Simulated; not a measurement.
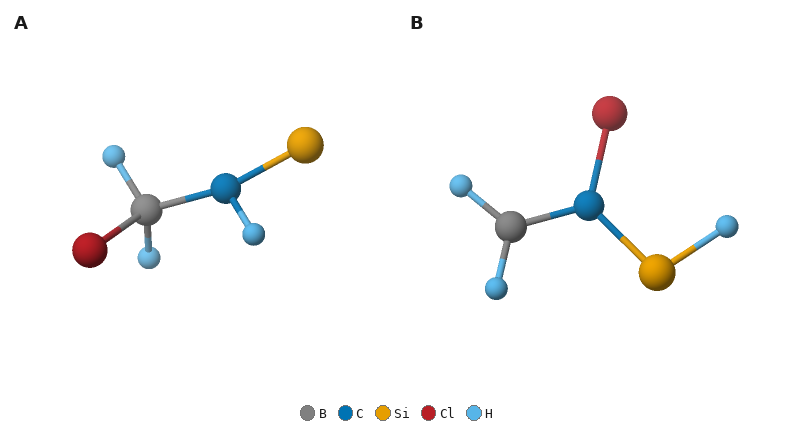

2 stationary structures of one formula. The species has charge −1 and is a spin singlet. Geometries: PBE0-D4/def2-TZVPD. Electronic energies: RHF-CCSD(T) (frozen core)/def2-TZVPPD, without zero-point energy. No frequency run is at hand to confirm each as a minimum. Each is one conformer, not always the lowest.

> Rank them by energy, lowest first.

A is lowest (C1); B lies 17.0 kcal/mol above it (Cs).

Give E(B) − E(A) in kcal/mol at these levels too: r2SCAN-D4/def2-TZVPPD; RHF-CCSD(T) (frozen core)/def2-TZVPPD; ωB97M-V/def2-TZVPPD; PBE-D4/def2-TZVPPD; PBE0-D4/def2-TZVPD; B3LYP-D4/def2-TZVPPD; PBE0-D4/def2-TZVPPD.

```json
{"level": "r2SCAN-D4/def2-TZVPPD", "E(B) − E(A) (kcal/mol)": "+15.3"}
{"level": "RHF-CCSD(T) (frozen core)/def2-TZVPPD", "E(B) − E(A) (kcal/mol)": "+17.0"}
{"level": "ωB97M-V/def2-TZVPPD", "E(B) − E(A) (kcal/mol)": "+15.6"}
{"level": "PBE-D4/def2-TZVPPD", "E(B) − E(A) (kcal/mol)": "+14.6"}
{"level": "PBE0-D4/def2-TZVPD", "E(B) − E(A) (kcal/mol)": "+14.3"}
{"level": "B3LYP-D4/def2-TZVPPD", "E(B) − E(A) (kcal/mol)": "+13.2"}
{"level": "PBE0-D4/def2-TZVPPD", "E(B) − E(A) (kcal/mol)": "+14.5"}
```

Run times: 14 timed runs behind this (inputs of 7 atoms) needed 2.5 to 66 s of wall time each (median 4.7 s), on 2 threads of Arm Neoverse V2. Among them: PBE-D4/def2-TZVPPD (2 runs), 2.5 s each; CCSD(T)/def2-TZVPPD (2 runs), 65 to 66 s each. Each time covers all that its run computed. The hosts were shared, so the times are rough. The program was a development build.
